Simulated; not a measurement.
# The band structure of Y₂CF₂

A single layer of Y₂CF₂ with a hexagonal cell, 5.1 Å from its lowest to its highest nuclei, a = 3.555 Å in the plane. The plot shows bands calculated with the PBE functional (a plane-wave cutoff of 420 eV and 6 × 6 × 1 k-points). Dots are the computed points. Zero is the top of the valence band.

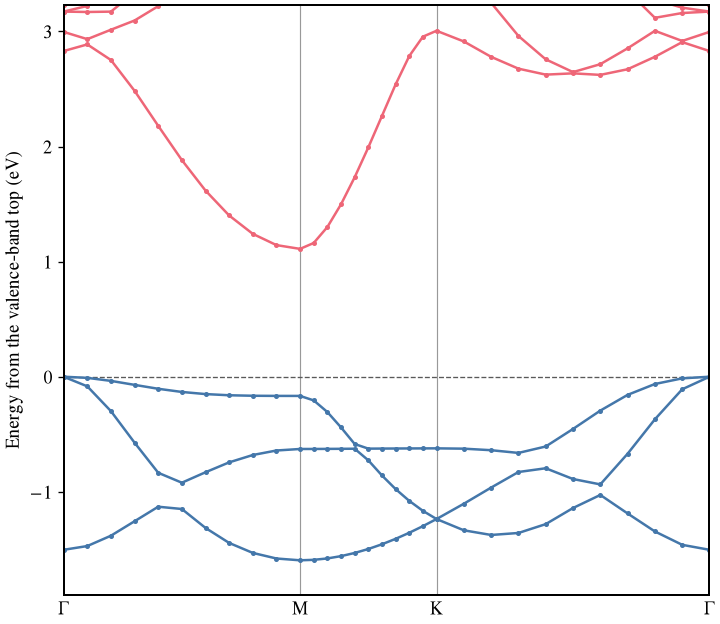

On the lines shown, the highest filled state is at Γ, the lowest empty one at M. The gap between them is 1.11 eV and indirect; the smallest vertical gap is 1.28 eV, at M. The uppermost set of filled bands, three in number, spans 1.6 eV on these lines. PBE as a rule gives too small a gap, so the measured one is probably larger.

Run time: 3.6 s on 4 threads of Arm Neoverse V1, shared host (SCF and bands, PBE, Y2CF2, 5 atoms, k-mesh 6×6×1, cutoff 420 eV).
